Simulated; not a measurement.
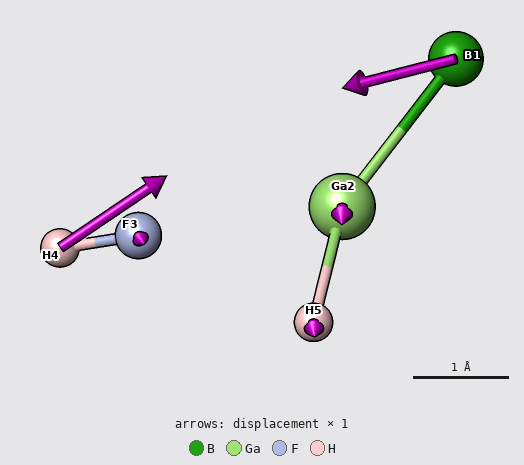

A relaxation of GaBH2F (multiplicity 2). The starting structure is drawn; purple arrows show the displacements, at their true length. The two geometries are superimposed by the best rigid fit.

Style: ball-and-stick. Shown from a free direction.

Level of theory: UKS PBE0-D4/def2-TZVP. Set-up: force threshold 0.005 eV/Å; at most 200 steps.

> What happened in the run?

The largest move after the best rigid fit is that of H4, 1.37 Å. By element the largest moves are H 1.37 Å, B 1.34 Å, Ga 0.28 Å, F 0.17 Å. Among the contacts that change: B1–Ga2 2.102 → 2.044 Å, Ga2–H5 1.610 → 1.569 Å, Ga2–F3 2.451 → 2.410 Å, F3–H4 0.939 → 0.951 Å. Bond angles that change, for instance: B1–Ga2–H5 153.1° → 168.3°. Over 17 accepted moves (18 points after the start) the energy falls by 6.44 kcal/mol. Largest force component: 0.89 eV/Å at the start, 0.0042 eV/Å at the end. The line search rejected the trial step at point 8 of the run, counted from 0. Cost: 110 s on 2 threads of Intel Xeon Platinum 8488C, with other jobs on the host.

Limits of the set-up: the start holds two separate molecules, 2.5 Å apart at their closest, whose relative position is a soft coordinate.
